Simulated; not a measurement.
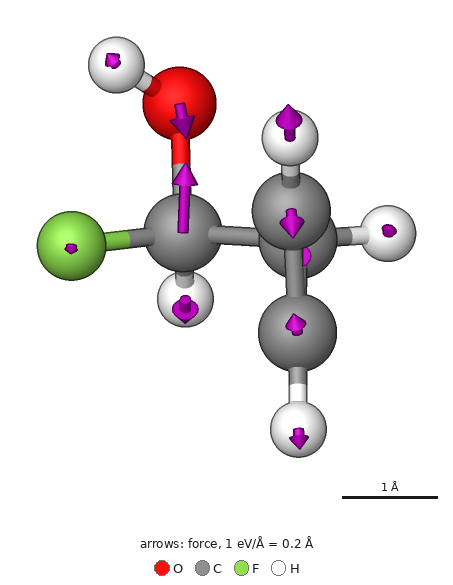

Starting geometry of C₄H₅FO (coarse preliminary run) with the computed forces as purple arrows. Style: ball-and-stick. Shown from a free direction.

The start comes from a force field.

Theory: RKS PBE-D4/def2-SVP.

Input
```yaml
crystal:
  periodic: [false, false, false]
  atoms:
    - {symbol: O, position_ang: [1.173000, -1.598800, 0.698700]}
    - {symbol: C, position_ang: [-0.144000, -0.971200, 0.461700]}
    - {symbol: F, position_ang: [-0.594200, -1.480800, -0.734700]}
    - {symbol: C, position_ang: [0.075100, 0.520100, 0.390900]}
    - {symbol: C, position_ang: [0.316600, 1.191500, -0.840400]}
    - {symbol: C, position_ang: [-0.898700, 1.341700, -0.367600]}
    - {symbol: H, position_ang: [1.383200, -1.893800, -0.189500]}
    - {symbol: H, position_ang: [-0.794400, -1.261100, 1.243600]}
    - {symbol: H, position_ang: [0.392400, 0.947800, 1.353900]}
    - {symbol: H, position_ang: [1.041700, 1.420100, -1.542700]}
    - {symbol: H, position_ang: [-1.885400, 1.727500, -0.453300]}
basis:
  gaussian: {orbitals: def2-SVP}
hamiltonian: {xc: pbe, dispersion: d4}
relax: {f_tol: 0.03, max_steps: 200}
```

Launched with:
```bash
dft run in.yaml --threads 4 --pin off --events-out ev --progress --plain --max-ram 10444MiB
```

**Is this structure relaxed? If not, where do the atoms go?**

It isn't relaxed: the largest force vector, on C2, is 3.80 eV/Å. The final displacements have little in common with the starting forces (cosine between the two patterns 0.13). The largest move after the best rigid fit is that of H7, 0.66 Å. By element the largest moves are H 0.66 Å, O 0.24 Å, F 0.19 Å, C 0.10 Å. Near-neighbour distances that change, for instance: O1–C2 1.478 → 1.385 Å, C4–C5 1.423 → 1.514 Å, C5–H10 1.035 → 1.095 Å, C2–H8 1.058 → 1.114 Å. Among the angles between lasting bonds that change: C2–O1–H7 100.2° → 106.9°, O1–C2–C4 107.3° → 112.6°, C6–C4–H9 114.9° → 120.1°. Among other motions, torsion angles change about O1–C2 by about 55°. After 8 geometry steps the energy has fallen by 60.5 kJ/mol. Largest force component: 3.7 eV/Å at the start, 0.018 eV/Å at the end.

Timing: the run behind this (11 atoms in its input) took 8 s of wall time on 4 threads of Intel Xeon Platinum 8488C. The host was shared with other jobs. The program was a development build.
